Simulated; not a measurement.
A free Lr atom in the configuration [Rn] 5f14 7s2 7p1 (high spin). It is put inside a hard spherical wall of varying radius. All numbers are computed, not measured: scalar-relativistic Kohn-Sham, PBE, spin-polarised, spherical densities, point nucleus (the in-house radial solver). Wanted, and plotted below: the pressure on the wall (left axis) and the energy above the free species (right axis).

The pressure grows from 0.016 GPa at 12 bohr through 200 GPa at 4 bohr to 290000 GPa at 1.5 bohr, and the energy above the free species from 0.0373 eV through 31.3 eV to 2625 eV. The pressure is −dE/dV with V = 4πR³/3.

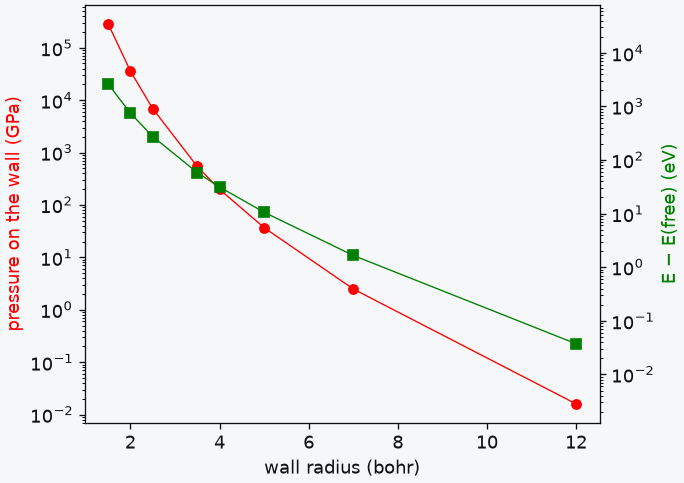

Timing: 9 timed runs behind this took 0.46 to 0.56 s of wall time each (median 0.51 s), on one thread (processor not recorded).
